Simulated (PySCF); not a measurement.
**RuNCl$_{2}$: frequency calculation**

- system: RuNCl$_{2}$, multiplicity 2
- method: UKS-based PBE0, Ru def2-TZVP with ECP28, N def2-TZVP, Cl def2-TZVP; non-relativistic Hamiltonian with a scalar-relativistic core potential; density fitting (PySCF 2.14.0)

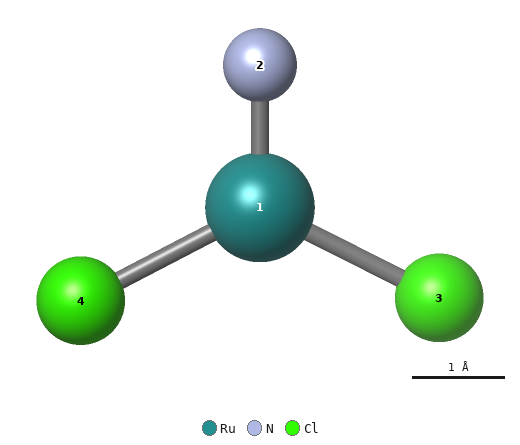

Figure 1. The structure as given in the input (ball-and-stick view, seen on its broad side; atoms are numbered from 1 in the order of the input). Sticks mark near contacts.

Key numbers:

- outcome: converged
- total energy: −1069.775924 hartree
- ⟨S²⟩: 0.767
- zero-point energy: 0.005686 hartree
- dipole moment: 0.66 D
- wavenumbers, lowest and highest: 99 and 1222 cm⁻¹
- hardware: 4 threads of Arm Neoverse V1, 24 GiB of memory available, shared host
- wall time: 91 s (CPU time 5 min)
- peak memory: 1.5 GiB

Input file:
```python
from pyscf import gto, scf, dft
mol = gto.M(atom='''
Ru    -0.000000     0.000000     0.262327
N     -0.000000     0.000000     1.826018
Cl    -1.969968     0.000000    -0.746009
Cl     1.969968     0.000000    -0.746009''',
    basis={'Ru': 'def2-TZVP', 'N': 'def2-TZVP', 'Cl': 'def2-TZVP'},
    ecp={'Ru': 'def2-TZVP'},
    charge=0, spin=1)
mf = dft.UKS(mol, xc='PBE0')
mf.grids.atom_grid = (75, 302)
aux = {'Ru': 'def2-universal-JKFIT', 'N': 'def2-universal-JKFIT', 'Cl': 'def2-universal-JKFIT'}
mf = mf.density_fit(auxbasis=aux)
mf.conv_tol = 1e-09
mf.diis_space = 10
mf.max_cycle = 60
mf.verbose = 4
mf.kernel()
```

The script is an equivalent of the set-up of the self-consistent field. The run itself was carried out by a driver, which started from the orbitals of the step before it where there was one and computed the further properties.

Launched with:
```bash
OMP_NUM_THREADS=4 python axn.py task.json out
```

Output:
```
init E= -1069.77592353786
  alpha nocc = 29  HOMO = -0.309662633560303  LUMO = -0.133498891014157
  beta  nocc = 28  HOMO = -0.300615314498118  LUMO = -0.178793788431446
  HOMO = -0.300615314498  LUMO = -0.178793788431  gap/eV = 3.31493
cycle= 1 E= -1069.77592353785  delta_E= 5.91e-12  |g|= 3.54e-06  |ddm|= 4.59e-06
  alpha nocc = 29  HOMO = -0.309661488547614  LUMO = -0.133497392809937
  beta  nocc = 28  HOMO = -0.300614099910809  LUMO = -0.178792743451662
  HOMO = -0.300614099911  LUMO = -0.178792743452  gap/eV = 3.31493
Extra cycle  E= -1069.77592353783  delta_E= 2.48e-11  |g|= 8.14e-06  |ddm|= 9.46e-06
converged SCF energy = -1069.77592353783  <S^2> = 0.76700116  2S+1 = 2.0169295
```

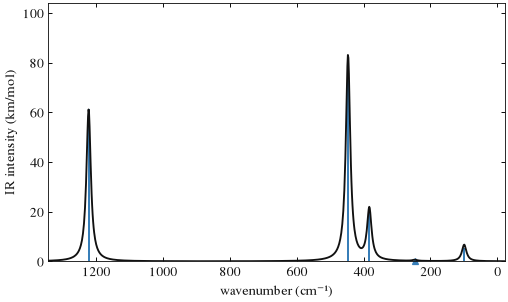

Figure 2. Harmonic infrared spectrum, unscaled: sticks (degenerate modes added up, dark ones marked on the axis) with a Lorentzian envelope of 16 cm⁻¹ full width, scaled to the tallest stick. 6 modes from 99 to 1222 cm⁻¹, none imaginary. The strongest line is at 446 cm⁻¹ (83 km/mol). All modes, in cm⁻¹ (km/mol): 99 (5.5), 100 (1.2), 246 (0.5), 383 (21), 446 (83), 1222 (61).
